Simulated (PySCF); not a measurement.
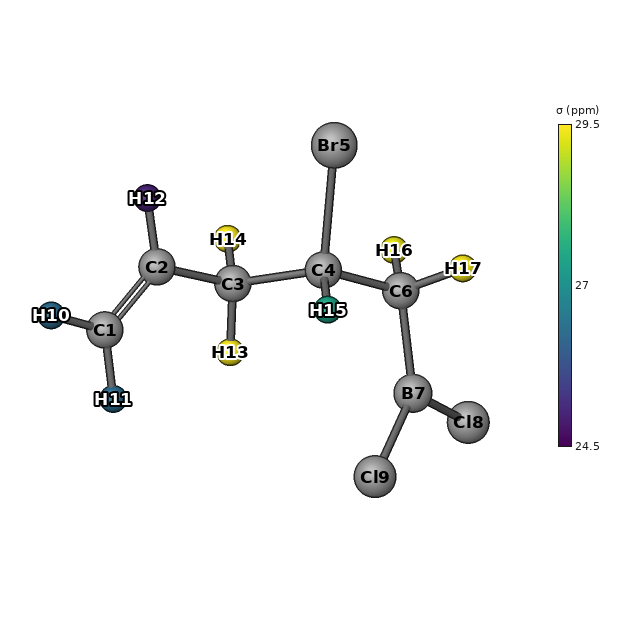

Atoms are coloured by their isotropic NMR shieldings (H only, the others grey). Computed geometry: GFN2-xTB optimisation. No frequency run is at hand to confirm it as a minimum. Method: GIAO PBE0/pcSseg-1 NMR shielding, non-relativistic, gas phase (PySCF 2.14.0).

List the isotropic NMR shieldings of the H atoms.

```tsv
atom	σ (ppm)
H10	26.27
H11	26.27
H12	25.00
H13	29.43
H14	29.46
H15	27.43
H16	29.32
H17	29.41
```

The geometry is semi-empirical. Around B, Br such bond lengths and angles can be off by a tenth of an ångström or more and by several degrees, and values that hang on the shape move with them.

Run time: the PBE0/pcSseg-1 NMR shielding run behind this (17 atoms in its input) needed 1.7 min on one thread of Arm Neoverse N1, with a peak memory of 1 GiB. The host was shared with other jobs.
